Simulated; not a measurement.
# An In vacancy in chalcopyrite AgInS2, 63 atoms, charge −3, part 2 of 2

PAW. The steps go on from the part before.

## Step 4: Elastic band between the two sites

in.yaml reads:

```yaml
crystal:
  lattice:
    - [11.606432, -0.000162, -0.000130]
    - [-0.000162, 11.606432, -0.000130]
    - [-0.000123, -0.000123, 11.327390]
  atoms:
    - { symbol: Ag, position: [0.000685, 0.001578, 0.001644] }
    - { symbol: Ag, position: [0.000114, 0.502317, 0.999755] }
    - { symbol: Ag, position: [0.501708, 0.000685, 0.001952] }
    - { symbol: Ag, position: [0.500448, 0.500705, 0.001436] }
    - { symbol: Ag, position: [0.999756, 0.252352, 0.252159] }
    - { symbol: Ag, position: [0.003373, 0.749497, 0.251608] }
    - { symbol: Ag, position: [0.512111, 0.260767, 0.262629] }
    - { symbol: Ag, position: [0.490951, 0.741575, 0.262300] }
    - { symbol: Ag, position: [0.252408, 0.002956, 0.751387] }
    - { symbol: Ag, position: [0.262143, 0.489554, 0.742462] }
    - { symbol: Ag, position: [0.749517, 0.997761, 0.751273] }
    - { symbol: Ag, position: [0.738260, 0.513327, 0.738397] }
    - { symbol: Ag, position: [0.257041, 0.262307, 0.512643] }
    - { symbol: Ag, position: [0.260436, 0.744883, 0.491485] }
    - { symbol: Ag, position: [0.741238, 0.259460, 0.490648] }
    - { symbol: Ag, position: [0.741392, 0.737954, 0.514513] }
    - { symbol: In, position: [0.999622, 0.000291, 0.500368] }
    - { symbol: In, position: [0.999987, 0.500758, 0.499173] }
    - { symbol: In, position: [0.500385, 0.000704, 0.500736] }
    - { symbol: In, position: [0.253758, 0.001494, 0.252104] }
    - { symbol: In, position: [0.258059, 0.509987, 0.258791] }
    - { symbol: In, position: [0.748031, 0.999439, 0.251647] }
    - { symbol: In, position: [0.744370, 0.492628, 0.257484] }
    - { symbol: In, position: [0.252279, 0.253589, 0.001554] }
    - { symbol: In, position: [0.252440, 0.749676, 0.998479] }
    - { symbol: In, position: [0.748284, 0.252201, 0.998714] }
    - { symbol: In, position: [0.748112, 0.748343, 0.999907] }
    - { symbol: In, position: [0.999724, 0.253210, 0.748164] }
    - { symbol: In, position: [0.000462, 0.747292, 0.747845] }
    - { symbol: In, position: [0.492816, 0.256536, 0.742057] }
    - { symbol: In, position: [0.507890, 0.740545, 0.738761] }
    - { symbol: S, position: [0.128579, 0.125279, 0.125776] }
    - { symbol: S, position: [0.128822, 0.624631, 0.123101] }
    - { symbol: S, position: [0.626881, 0.126660, 0.126344] }
    - { symbol: S, position: [0.627997, 0.625286, 0.127180] }
    - { symbol: S, position: [0.122665, 0.126655, 0.623700] }
    - { symbol: S, position: [0.125153, 0.623403, 0.625291] }
    - { symbol: S, position: [0.623383, 0.124905, 0.625627] }
    - { symbol: S, position: [0.601502, 0.609721, 0.606943] }
    - { symbol: S, position: [0.372985, 0.375009, 0.129198] }
    - { symbol: S, position: [0.373932, 0.873861, 0.126270] }
    - { symbol: S, position: [0.872358, 0.375597, 0.123443] }
    - { symbol: S, position: [0.871679, 0.874616, 0.125113] }
    - { symbol: S, position: [0.375651, 0.126400, 0.376470] }
    - { symbol: S, position: [0.385235, 0.608659, 0.389044] }
    - { symbol: S, position: [0.873045, 0.122983, 0.376391] }
    - { symbol: S, position: [0.874724, 0.623306, 0.374186] }
    - { symbol: S, position: [0.125677, 0.378309, 0.374467] }
    - { symbol: S, position: [0.126649, 0.878166, 0.376151] }
    - { symbol: S, position: [0.616208, 0.394846, 0.387942] }
    - { symbol: S, position: [0.624331, 0.875048, 0.375403] }
    - { symbol: S, position: [0.125640, 0.373845, 0.874145] }
    - { symbol: S, position: [0.123747, 0.872123, 0.873844] }
    - { symbol: S, position: [0.624945, 0.372381, 0.872029] }
    - { symbol: S, position: [0.622066, 0.869623, 0.874353] }
    - { symbol: S, position: [0.394027, 0.385587, 0.613325] }
    - { symbol: S, position: [0.377207, 0.875599, 0.625656] }
    - { symbol: S, position: [0.874629, 0.376000, 0.624288] }
    - { symbol: S, position: [0.876108, 0.871671, 0.622223] }
    - { symbol: S, position: [0.376078, 0.128694, 0.876887] }
    - { symbol: S, position: [0.374471, 0.627576, 0.872203] }
    - { symbol: S, position: [0.874928, 0.127961, 0.873677] }
    - { symbol: S, position: [0.872039, 0.625753, 0.871728] }
  symmetry: { detect: false }
kpoints:
  mp_grid: { grid: [1, 1, 1], shift: [0.25, 0.25, 0.25] }
hamiltonian:
  xc: pbesol
total_charge: -3
scf:
  occupations: { method: fermi_dirac, width: 0.01 }
neb:
  images: 5
  f_tol: 0.06
  max_iterations: 90
  relax_end_points: true
  final_atoms:
    - { symbol: Ag, position: [0.000685, 0.001578, 0.001644] }
    - { symbol: Ag, position: [0.000114, 0.502317, 0.999755] }
    - { symbol: Ag, position: [0.501708, 0.000685, 0.001952] }
    - { symbol: Ag, position: [0.500448, 0.500705, 0.001436] }
    - { symbol: Ag, position: [0.999756, 0.252352, 0.252159] }
    - { symbol: Ag, position: [0.003373, 0.749497, 0.251608] }
    - { symbol: Ag, position: [0.512111, 0.260767, 0.262629] }
    - { symbol: Ag, position: [0.490951, 0.741575, 0.262300] }
    - { symbol: Ag, position: [0.252408, 0.002956, 0.751387] }
    - { symbol: Ag, position: [0.262143, 0.489554, 0.742462] }
    - { symbol: Ag, position: [0.749517, 0.997761, 0.751273] }
    - { symbol: Ag, position: [0.738260, 0.513327, 0.738397] }
    - { symbol: Ag, position: [0.257041, 0.262307, 0.512643] }
    - { symbol: Ag, position: [0.260436, 0.744883, 0.491485] }
    - { symbol: Ag, position: [0.741238, 0.259460, 0.490648] }
    - { symbol: Ag, position: [0.741392, 0.737954, 0.514513] }
    - { symbol: In, position: [0.999622, 0.000291, 0.500368] }
    - { symbol: In, position: [0.999987, 0.500758, 0.499173] }
    - { symbol: In, position: [0.500385, 0.000704, 0.500736] }
    - { symbol: In, position: [0.253758, 0.001494, 0.252104] }
    - { symbol: In, position: [0.258059, 0.509987, 0.258791] }
    - { symbol: In, position: [0.748031, 0.999439, 0.251647] }
    - { symbol: In, position: [0.500000, 0.500000, 0.500000] }
    - { symbol: In, position: [0.252279, 0.253589, 0.001554] }
    - { symbol: In, position: [0.252440, 0.749676, 0.998479] }
    - { symbol: In, position: [0.748284, 0.252201, 0.998714] }
    - { symbol: In, position: [0.748112, 0.748343, 0.999907] }
    - { symbol: In, position: [0.999724, 0.253210, 0.748164] }
    - { symbol: In, position: [0.000462, 0.747292, 0.747845] }
    - { symbol: In, position: [0.492816, 0.256536, 0.742057] }
    - { symbol: In, position: [0.507890, 0.740545, 0.738761] }
    - { symbol: S, position: [0.128579, 0.125279, 0.125776] }
    - { symbol: S, position: [0.128822, 0.624631, 0.123101] }
    - { symbol: S, position: [0.626881, 0.126660, 0.126344] }
    - { symbol: S, position: [0.627997, 0.625286, 0.127180] }
    - { symbol: S, position: [0.122665, 0.126655, 0.623700] }
    - { symbol: S, position: [0.125153, 0.623403, 0.625291] }
    - { symbol: S, position: [0.623383, 0.124905, 0.625627] }
    - { symbol: S, position: [0.601502, 0.609721, 0.606943] }
    - { symbol: S, position: [0.372985, 0.375009, 0.129198] }
    - { symbol: S, position: [0.373932, 0.873861, 0.126270] }
    - { symbol: S, position: [0.872358, 0.375597, 0.123443] }
    - { symbol: S, position: [0.871679, 0.874616, 0.125113] }
    - { symbol: S, position: [0.375651, 0.126400, 0.376470] }
    - { symbol: S, position: [0.385235, 0.608659, 0.389044] }
    - { symbol: S, position: [0.873045, 0.122983, 0.376391] }
    - { symbol: S, position: [0.874724, 0.623306, 0.374186] }
    - { symbol: S, position: [0.125677, 0.378309, 0.374467] }
    - { symbol: S, position: [0.126649, 0.878166, 0.376151] }
    - { symbol: S, position: [0.616208, 0.394846, 0.387942] }
    - { symbol: S, position: [0.624331, 0.875048, 0.375403] }
    - { symbol: S, position: [0.125640, 0.373845, 0.874145] }
    - { symbol: S, position: [0.123747, 0.872123, 0.873844] }
    - { symbol: S, position: [0.624945, 0.372381, 0.872029] }
    - { symbol: S, position: [0.622066, 0.869623, 0.874353] }
    - { symbol: S, position: [0.394027, 0.385587, 0.613325] }
    - { symbol: S, position: [0.377207, 0.875599, 0.625656] }
    - { symbol: S, position: [0.874629, 0.376000, 0.624288] }
    - { symbol: S, position: [0.876108, 0.871671, 0.622223] }
    - { symbol: S, position: [0.376078, 0.128694, 0.876887] }
    - { symbol: S, position: [0.374471, 0.627576, 0.872203] }
    - { symbol: S, position: [0.874928, 0.127961, 0.873677] }
    - { symbol: S, position: [0.872039, 0.625753, 0.871728] }
```

Command:

```console
$ dft run in.yaml --threads 8 --pin off --max-ram 118750MiB --runs-dir r --events-out ev --progress --plain --backend cuda --devices 0, --max-vram 170GiB
```

Only the run's report was kept, not its log:

```
                           item             value
                    plane waves             29797
                       k points                 1
                          bands               417
                      electrons               694
SCF iterations of the last step                 6
               free energy (eV)      -231555.0384
        E at zero smearing (eV)      -231555.0384
              Fermi energy (eV)             7.658
           largest force (eV/Å)  0.008 on atom 47
```

Wall time 58 s (1 × NVIDIA GB200 with 8 threads of Arm Neoverse-V2, shared host); peak host memory 3.2 GiB.

Images of the final band:

```
image  path (Å)  energy (eV)  In23: x      y  z (Å)
    0      0.00        0.000    8.634  5.717  2.918
    1      0.91        0.180    8.342  5.838  3.154
    2      1.82        0.829    7.825  6.191  3.664
    3      2.73        0.964    7.286  6.420  4.188
    4      3.68        0.856    6.745  6.226  4.736
    5      4.64        0.206    6.200  5.853  5.294
    6      5.59        0.000    5.884  5.724  5.572
```

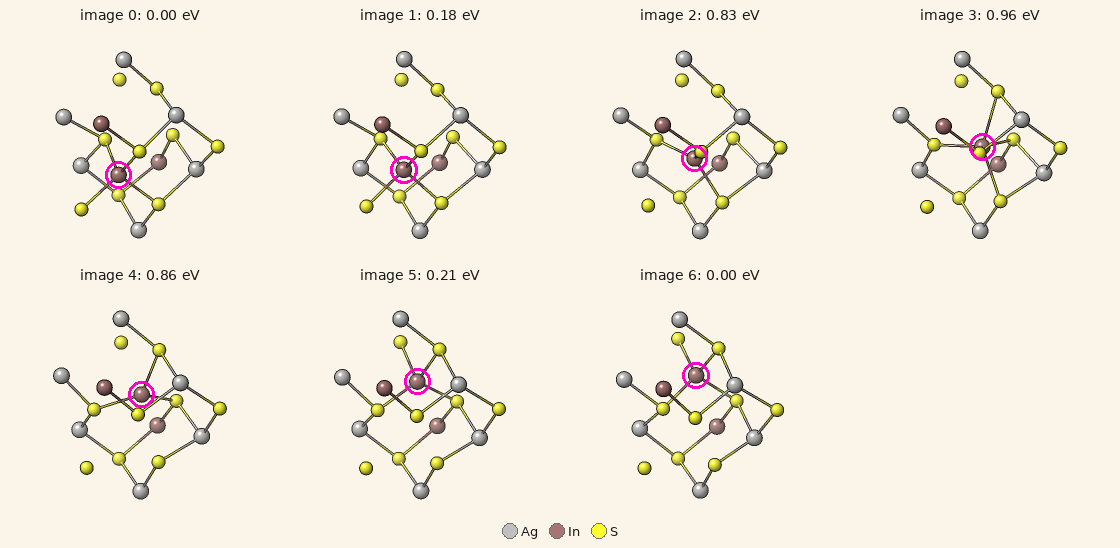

The atoms about the path in each image; In23 is ringed.

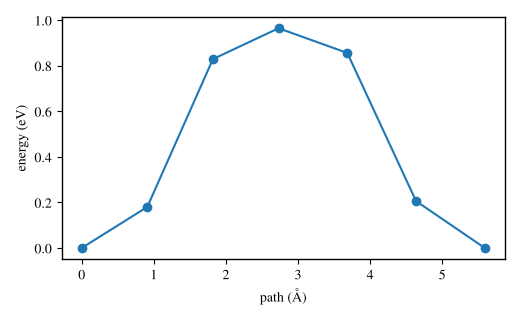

Energy along the path.

At the highest image the nearest atoms to In23 are S50 at 2.37 Å, S35 at 2.70 Å, S47 at 2.72 Å, S39 at 2.75 Å, S45 at 2.77 Å.

The barrier read from these images is 0.96 eV, at the single k point (¼, ¼, ¼) in a cell of 63 atoms.

## Step 5: HSE06 single point

in.yaml reads:

```yaml
crystal:
  lattice:
    - [11.606432, -0.000162, -0.000130]
    - [-0.000162, 11.606432, -0.000130]
    - [-0.000123, -0.000123, 11.327390]
  atoms:
    - { symbol: Ag, position: [0.000860, 0.999698, 0.999832] }
    - { symbol: Ag, position: [0.999351, 0.487109, 0.015505] }
    - { symbol: Ag, position: [0.512500, 0.000670, 0.987423] }
    - { symbol: Ag, position: [0.505479, 0.505361, 0.004544] }
    - { symbol: Ag, position: [0.994538, 0.268369, 0.239846] }
    - { symbol: Ag, position: [0.988371, 0.741701, 0.255016] }
    - { symbol: Ag, position: [0.491540, 0.245554, 0.247336] }
    - { symbol: Ag, position: [0.483555, 0.769560, 0.252448] }
    - { symbol: Ag, position: [0.251171, 0.998432, 0.752086] }
    - { symbol: Ag, position: [0.253878, 0.484314, 0.737310] }
    - { symbol: Ag, position: [0.740405, 0.998162, 0.765179] }
    - { symbol: Ag, position: [0.743858, 0.505196, 0.746322] }
    - { symbol: Ag, position: [0.256286, 0.270911, 0.516412] }
    - { symbol: Ag, position: [0.264847, 0.738347, 0.497604] }
    - { symbol: Ag, position: [0.756178, 0.249008, 0.505341] }
    - { symbol: Ag, position: [0.762826, 0.762745, 0.504613] }
    - { symbol: In, position: [0.005625, 0.996997, 0.498941] }
    - { symbol: In, position: [0.989660, 0.504063, 0.492881] }
    - { symbol: In, position: [0.498958, 0.005881, 0.501493] }
    - { symbol: In, position: [0.245064, 0.997848, 0.251676] }
    - { symbol: In, position: [0.260093, 0.504666, 0.255474] }
    - { symbol: In, position: [0.751667, 0.005204, 0.249339] }
    - { symbol: In, position: [0.627729, 0.553146, 0.369731] }
    - { symbol: In, position: [0.248605, 0.247538, 0.999537] }
    - { symbol: In, position: [0.253933, 0.745179, 0.997672] }
    - { symbol: In, position: [0.758682, 0.262534, 0.008575] }
    - { symbol: In, position: [0.746134, 0.735635, 0.013665] }
    - { symbol: In, position: [0.001561, 0.247426, 0.750187] }
    - { symbol: In, position: [0.998288, 0.744040, 0.751263] }
    - { symbol: In, position: [0.494000, 0.261414, 0.743353] }
    - { symbol: In, position: [0.505683, 0.734326, 0.734234] }
    - { symbol: S, position: [0.122670, 0.126551, 0.128115] }
    - { symbol: S, position: [0.130150, 0.623970, 0.127022] }
    - { symbol: S, position: [0.629010, 0.124384, 0.119718] }
    - { symbol: S, position: [0.616298, 0.627138, 0.144001] }
    - { symbol: S, position: [0.127235, 0.126001, 0.622308] }
    - { symbol: S, position: [0.120226, 0.621893, 0.621358] }
    - { symbol: S, position: [0.621908, 0.123182, 0.631721] }
    - { symbol: S, position: [0.627431, 0.619221, 0.602478] }
    - { symbol: S, position: [0.370917, 0.374061, 0.121606] }
    - { symbol: S, position: [0.368168, 0.885883, 0.114340] }
    - { symbol: S, position: [0.855973, 0.391604, 0.138744] }
    - { symbol: S, position: [0.870448, 0.873383, 0.124452] }
    - { symbol: S, position: [0.365048, 0.122607, 0.379093] }
    - { symbol: S, position: [0.396611, 0.612559, 0.377451] }
    - { symbol: S, position: [0.883042, 0.121643, 0.373803] }
    - { symbol: S, position: [0.854390, 0.613154, 0.369534] }
    - { symbol: S, position: [0.125572, 0.382430, 0.375061] }
    - { symbol: S, position: [0.125508, 0.865936, 0.375139] }
    - { symbol: S, position: [0.626363, 0.348674, 0.371302] }
    - { symbol: S, position: [0.625266, 0.883779, 0.375823] }
    - { symbol: S, position: [0.124566, 0.372221, 0.875038] }
    - { symbol: S, position: [0.124589, 0.868396, 0.874943] }
    - { symbol: S, position: [0.625145, 0.373051, 0.876134] }
    - { symbol: S, position: [0.623822, 0.853118, 0.874992] }
    - { symbol: S, position: [0.398014, 0.391594, 0.612821] }
    - { symbol: S, position: [0.379749, 0.872878, 0.624838] }
    - { symbol: S, position: [0.879154, 0.374604, 0.627922] }
    - { symbol: S, position: [0.881890, 0.883317, 0.634440] }
    - { symbol: S, position: [0.376272, 0.128279, 0.873078] }
    - { symbol: S, position: [0.373549, 0.621479, 0.867382] }
    - { symbol: S, position: [0.873424, 0.128716, 0.876651] }
    - { symbol: S, position: [0.875222, 0.621467, 0.879583] }
  symmetry: { detect: false }
kpoints:
  mp_grid: { grid: [1, 1, 1], shift: [0.25, 0.25, 0.25] }
hamiltonian:
  xc: hse06
total_charge: -3
scf:
  occupations: { method: fermi_dirac, width: 0.01 }
output:
  forces: true
  eigenvalues: true
  populations: true
  charged_corrections: { epsilon: 9 }
  eigenstates: { kpoints: [[0.25, 0.25, 0.25]], e_range: [-6.0, 6.0], localisation: true }
```

Command:

```console
$ dft run in.yaml --threads 8 --pin off --max-ram 118750MiB --runs-dir r --events-out ev --progress --plain --backend cuda --devices 0, --max-vram 170GiB
```

The log of this run was not kept. Its report gave:

```csv
item,value
plane waves,29797
k points,1
bands,417
electrons,694
SCF iterations,25
outer exchange loops,3
free energy (eV),-234416.0938
E at zero smearing (eV),-234416.0938
Fermi energy (eV),7.619
largest force (eV/Å),0.489 on atom 50
monopole term (eV),1.774
```

It took 30 s on 1 × NVIDIA GB200 with 8 threads of Arm Neoverse-V2, shared host; peak host memory 4.8 GiB.

At the single k point (¼, ¼, ¼) the filled levels end at 6.828 eV and the empty ones begin at 8.409 eV, a spacing of 1.58 eV.

Frontier states and how far they spread:

| level (eV) | spin | filling | atoms sharing it | main element | its share | largest atom |
| --- | --- | --- | --- | --- | --- | --- |
| -0.55 | both | 2.00 | 27.1 | S | 0.64 | S42 (0.10) |
| -0.49 | both | 2.00 | 21.3 | S | 0.66 | S50 (0.13) |
| -0.44 | both | 2.00 | 18.2 | S | 0.64 | S50 (0.16) |
| 0.00 | both | 2.00 | 5.3 | S | 0.77 | S50 (0.40) |
| 1.58 | both | 0.00 | 35.2 | S | 0.50 | In23 (0.11) |

## Step 6: Results

The summary covers parts 1 to 2.

```
                   level         time  top filled to lowest empty (eV)
      PBEsol, relaxation  5.2 s (GPU)                             1.14
                   HSE06   29 s (GPU)                             2.09
HSE06, at the band's top   30 s (GPU)                             1.58
```

```
                   quantity                             value
                 relaxation  6 recorded steps, 1.09 eV gained
              largest shift                      0.40 Å (S39)
barrier forwards, backwards                     0.96, 0.96 eV
                       jump                      In by 3.82 Å
            band iterations                                21
    top less start by HSE06                           1.05 eV
```

**What this shows.** Relaxation gains 1.09 eV, with shifts up to 0.40 Å (S39). The PBEsol barrier is 0.96 eV forwards and 0.96 eV back, about 37 times kT at 300 K, without charge corrections. The cell's size and k points aren't converged for it. The top is a first-order saddle. On the same two geometries HSE06 gives 1.05 eV. At the same k points, PBEsol gives a spacing 0.95 eV smaller than the 2.09 eV of HSE06. In a defect cell this spacing can involve defect levels, so it need not be the gap.
